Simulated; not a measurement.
Zn₁₂Cl: several calculations on one system

## 1. Relaxation

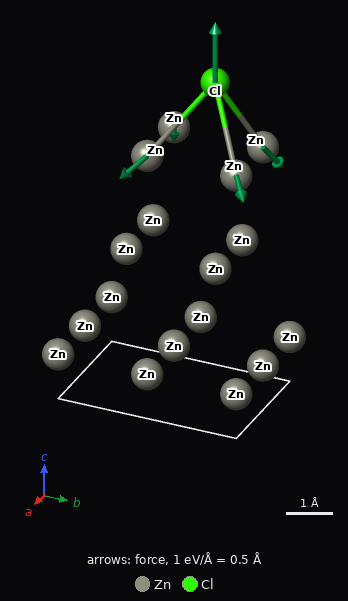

Starting geometry of a slab of composition Zn12Cl with the computed forces as green arrows. The picture is a ball-and-stick view of the cell of the calculation, outlined in the plane, without the vacuum, seen slightly off an axis.

It is Cl on Zn(0001), set down by a guess. The run prepares the start of a later molecular dynamics calculation, from a guessed geometry. 4 atoms are held fixed.

These are results of DFT PBE, scalar-relativistic, plane waves, PAW, not measurements. Settings: plane-wave cutoff 420 eV; k-point mesh 2 × 2 × 1; occupations fermi dirac; smearing width 0.15 eV; no spin polarisation; atoms relaxed in a fixed cell; force threshold 0.08 eV/Å; at most 25 steps.

> What follows when this structure is relaxed?

It isn't relaxed: the largest force vector, on the Cl atom, is 2.76 eV/Å. The final displacements follow the starting forces only in part (cosine between the two patterns 0.52). After 4 geometry steps the energy has fallen by 0.646 eV per cell of the calculation. The largest force component left free by the constraints goes from 2.8 to 0.027 eV/Å. The largest move is that of a Zn atom, 0.47 Å along the normal (−c). Largest moves by element: Zn 0.47 Å, Cl 0.10 Å. The cell doesn't change. Some distances before and after: Cl–Zn 2.287 → 2.550 Å, Cl–Zn 2.355 → 2.576 Å. Bond angles that change, for instance: Zn–Cl–Zn 70.9° → 65.2°, Zn–Cl–Zn 69.9° → 64.8°. Cost: 48 s on 1 thread of Arm Neoverse V1 (shared host), peak memory 0.66 GiB.

Limits of the set-up: the cell has an odd number of electrons but was run without spin polarisation; the k-point mesh may be coarse for a cell with partly filled bands; the program's low-accuracy preset was used; the periodic images lie only 5.3 Å apart, so the values are limited by the cell's size.

## 2. Dynamics

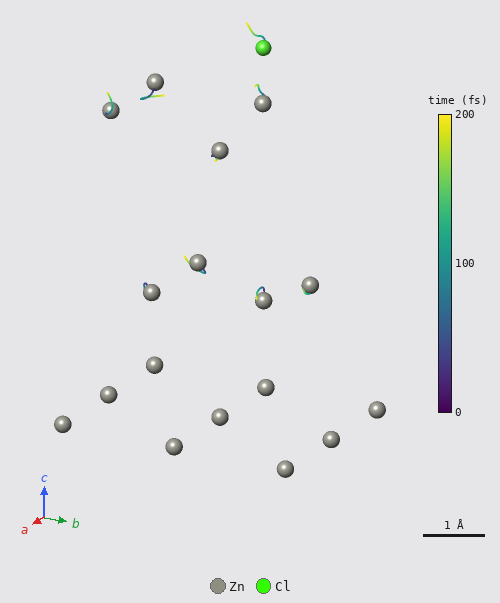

First-principles dynamics of Cl on Zn(0001) (13 atoms in the cell), 200 fs long. Lines trace each atom's path, coloured by time; spheres stand at the starting positions. Fixed atoms have no trace. Seen slightly off an axis in the simulation cell, with the vacuum cut short.

Level of theory: DFT PBE, scalar-relativistic, plane waves, PAW. Set-up: plane-wave cutoff 420 eV; k-point mesh 2 × 2 × 1; Fermi-Dirac smearing 0.15 eV; low-accuracy preset; 4 atoms held fixed; constant energy (NVE); velocities drawn for 600 K; time step 2 fs.

Input
```yaml
accuracy: low
crystal:
  lattice:
    - [5.32, 0.0, 0.0]
    - [2.66, 4.607255, 0.0]
    - [0.0, 0.0, 17.93696]
  atoms:
    - { symbol: Zn, position: [0.0, 0.0, 0.0557508] }
    - { symbol: Zn, position: [0.5, 0.0, 0.0557508] }
    - { symbol: Zn, position: [0.0, 0.5, 0.0557508] }
    - { symbol: Zn, position: [0.5, 0.5, 0.0557508] }
    - { symbol: Zn, position: [-0.16380585, 0.33184107, 0.18375963] }
    - { symbol: Zn, position: [0.33134776, 0.33137831, 0.18363607] }
    - { symbol: Zn, position: [-0.16688304, 0.83320463, 0.19694135] }
    - { symbol: Zn, position: [0.33173767, 0.83637055, 0.18374763] }
    - { symbol: Zn, position: [0.00491713, 0.00517092, 0.32069433] }
    - { symbol: Zn, position: [0.48830572, 0.00526543, 0.32097363] }
    - { symbol: Zn, position: [0.0049976, 0.48858446, 0.32093561] }
    - { symbol: Zn, position: [0.49911846, 0.49947305, 0.30471173] }
    - { symbol: Cl, position: [0.82976764, 0.83093149, 0.43282378] }
basis:
  ecutwfc: 420.0
kpoints:
  mp_grid: { grid: [2, 2, 1] }
hamiltonian:
  xc: pbe
scf:
  occupations: { method: fermi_dirac, width: 0.15 }
  lower_state_search: "off"
md:
  timestep: 2
  n_steps: 100
  ensemble: nve
  temperature: 600.0
  initial_velocities: maxwell_boltzmann
  seed: 494898
  constraints: [{ sites: [0, 1, 2, 3] }]
```

Launched with:
```bash
dft run input.yaml --threads 1 --pin off --max-ram 3072MiB --backend cpu --events-out ev --progress --plain --runs-dir out
```

Q: How do the atoms move?

A: In the second half of the run the atoms are, in the root-mean-square, this far from where they began (common drift taken out): Cl 0.45 Å, Zn 0.24 Å. Against the typical shortest distance between atoms in the first frame, about 2.6 Å these are large excursions, but over 200 fs one can't yet tell strong vibration from the start of diffusion. The mean temperature in the second half is 335 K (standard deviation 48 K). The first frame carries almost no forces, so kinetic energy first flows into potential energy: the temperature drops from 600 to 179 K within 52 fs, and without a thermostat its mean stays below the start. The potential energy in the second half lies on average 23.7 meV per atom above the first frame. The total energy stays between −0.00054 and 0.031 meV per atom of its start. A straight-line fit has a slope that amounts to +0.0021 meV per atom over 200 fs (under 0.1 % of the mean kinetic energy), and the ripple about it is under 0.1 % of the kinetic energy's fluctuation. With a drift under 2 % and a ripple under 7 %, the integration is accurate.

Limits of the set-up: the cell has an odd number of electrons but was run without spin polarisation; the k-point mesh may be coarse for a cell with partly filled bands; the program's low-accuracy preset was used; the periodic images lie only 5.3 Å apart, so the values are limited by the cell's size.

## 3. Dynamics

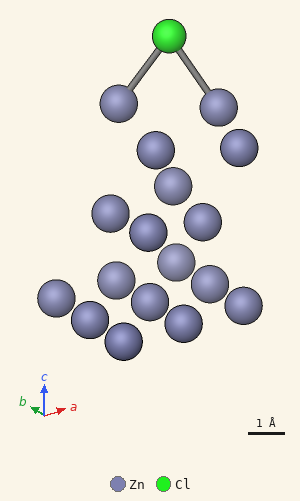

Starting frame of a dynamics run of Cl on Zn(0001) (13 atoms in the cell). It starts from the last geometry of an earlier run, with fresh velocities. Style: ball-and-stick. Shown: the simulation cell, with the vacuum cut short, slightly off an axis. Bonds to atoms that aren't drawn are left out.

Computed with DFT PBE, scalar-relativistic, plane waves, PAW.

Input file:
```yaml
accuracy: low
crystal:
  lattice:
    - [5.32, 0.0, 0.0]
    - [2.66, 4.607255, 0.0]
    - [0.0, 0.0, 17.93696]
  atoms:
    - { symbol: Zn, position: [0.0, 0.0, 0.0557508] }
    - { symbol: Zn, position: [0.5, 0.0, 0.0557508] }
    - { symbol: Zn, position: [0.0, 0.5, 0.0557508] }
    - { symbol: Zn, position: [0.5, 0.5, 0.0557508] }
    - { symbol: Zn, position: [-0.15863006, 0.32357191, 0.17719532] }
    - { symbol: Zn, position: [0.36645454, 0.28641624, 0.19041065] }
    - { symbol: Zn, position: [-0.13116335, 0.81286385, 0.19943672] }
    - { symbol: Zn, position: [0.34808122, 0.81511285, 0.18527988] }
    - { symbol: Zn, position: [-0.01571989, 0.03666534, 0.30861115] }
    - { symbol: Zn, position: [0.52141164, 0.00207066, 0.33938365] }
    - { symbol: Zn, position: [0.05893982, 0.4746887, 0.33891626] }
    - { symbol: Zn, position: [0.54707868, 0.49723965, 0.2981434] }
    - { symbol: Cl, position: [0.7961437, 0.74202955, 0.45066111] }
basis:
  ecutwfc: 420.0
kpoints:
  mp_grid: { grid: [2, 2, 1] }
hamiltonian:
  xc: pbe
scf:
  occupations: { method: fermi_dirac, width: 0.15 }
  lower_state_search: "off"
  max_iter: 67
md:
  timestep: 3.0
  n_steps: 200
  ensemble: nvt_nose_hoover
  temperature: 600.0
  initial_velocities: maxwell_boltzmann
  seed: 839432
  nose_hoover: { tau: 10.0, chain_length: 1 }
  constraints: [{ sites: [0, 1, 2, 3] }]
```

Command:
```bash
dft run input.yaml --threads 1 --pin off --max-ram 3072MiB --backend cpu --events-out ev --progress --plain --runs-dir out
```

Q: What does the trajectory do?

A: The mean temperature in the second half is 601 K (standard deviation 50 K). The potential energy still changes at the end, so equilibrium isn't shown. The potential energy in the second half lies on average 30.5 meV per atom above the first frame. Root-mean-square distances from the starting positions over the second half, with the common drift of all atoms taken out: Zn 0.50 Å, Cl 0.34 Å. Against the typical shortest distance between atoms in the first frame, about 2.5 Å these are wide excursions, but the first-neighbour bonds of the start all hold: the network flexes, or its layers or units shift against each other, without breaking. The thermostat's time constant is so short that it disturbs the motion.

Along the run (each row but the first and the last is the mean over the interval that it begins):

```csv
time (fs),potential energy (meV/atom),T (K)
0.0,0.0,600
99.0,27.1,608
198.0,16.8,595
297.0,29.1,604
396.0,22.8,597
495.0,39.0,600
594.0,37.2,582
```

The paths of the atoms:

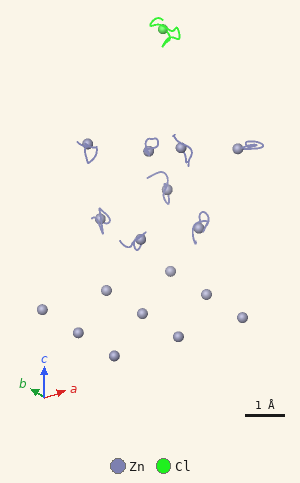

Limits of the set-up: the cell has an odd number of electrons but was run without spin polarisation; the k-point mesh may be coarse for a cell with partly filled bands; the program's low-accuracy preset was used; the periodic images lie only 5.3 Å apart, so the values are limited by the cell's size.
